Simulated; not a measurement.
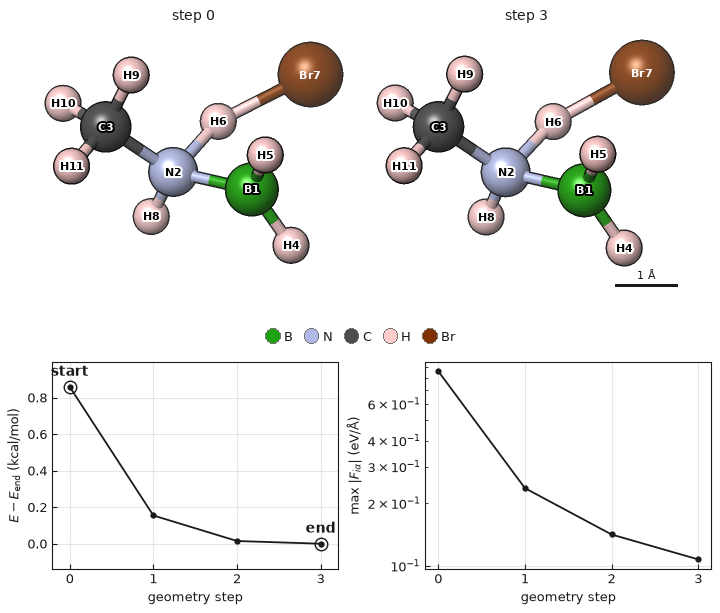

First and last geometry of a saddle-point search of CH7BBrN, with the history of the run. The picture is a ball-and-stick view, seen from a free direction.

Theory: RKS PBE0-D4/def2-SVP.

The input:
```yaml
crystal:
  periodic: [false, false, false]
  atoms:
    - {symbol: B, position_ang: [-0.924100, 0.752100, 0.567900]}
    - {symbol: N, position_ang: [0.234600, -0.155100, 0.427600]}
    - {symbol: C, position_ang: [0.280900, -1.212200, -0.577100]}
    - {symbol: H, position_ang: [-1.091600, 1.267000, 1.600500]}
    - {symbol: H, position_ang: [-1.721800, 0.760800, -0.281900]}
    - {symbol: H, position_ang: [0.839100, 0.913800, -0.019300]}
    - {symbol: Br, position_ang: [0.810300, 2.557800, -0.472800]}
    - {symbol: H, position_ang: [0.695100, -0.444000, 1.283400]}
    - {symbol: H, position_ang: [-0.111100, -0.826200, -1.515700]}
    - {symbol: H, position_ang: [1.309000, -1.540400, -0.733900]}
    - {symbol: H, position_ang: [-0.320500, -2.073700, -0.278600]}
basis:
  gaussian: {orbitals: def2-SVP}
hamiltonian: {xc: pbe0, dispersion: d4}
saddle:
  max_steps: 4
  mode_guess:
    - [0.0797, 0.3391, -0.1359]
    - [0.2729, 0.2063, -0.1389]
    - [0.0313, 0.0357, -0.0229]
    - [-0.0165, 0.0011, 0.0046]
    - [-0.0197, -0.0073, -0.0122]
    - [-0.0166, -0.7440, 0.2254]
    - [-0.3008, 0.0705, 0.0688]
    - [-0.0294, 0.0206, -0.0154]
    - [-0.0090, 0.0051, -0.0136]
    - [0.0066, -0.0111, -0.0323]
    - [0.0015, 0.0840, 0.0724]
```

Run as
```bash
dft run in.yaml --threads 8 --pin off --events-out ev --progress --plain --max-ram 19148MiB
```

Question: What do the curves and the structures tell?

Answer: The relaxation stopped without meeting its thresholds, so the last structure isn't shown to be converged. The input was poor on purpose: too few steps. Br7 moves most after the best rigid fit: 0.048 Å. Largest moves by element: Br 0.048 Å, H 0.046 Å, B 0.018 Å, N 0.010 Å, C 0.004 Å. Near-neighbour distances that change, for instance: B1–Br7 2.711 → 2.759 Å, B1–H4 1.166 → 1.203 Å, H6–Br7 1.706 → 1.680 Å, N2–H6 1.307 → 1.329 Å. Bond angles that change, for instance: N2–H6–Br7 150.6° → 154.2°, C3–N2–H8 111.1° → 113.7°. Over 3 geometry steps the energy falls by 0.86 kcal/mol. Largest force component: 0.86 eV/Å at the start, 0.11 eV/Å at the end.

```tsv
step	E − E(0), kcal/mol	largest force component, eV/Å
0	0.00	0.8624
1	-0.70	0.2364
2	-0.84	0.1415
3	-0.86	0.1074
```

Cost: the run behind this (11 atoms in its input) lasted 8.5 s of wall time on 8 threads of Arm Neoverse V1. The host was shared, and the program was a development build.
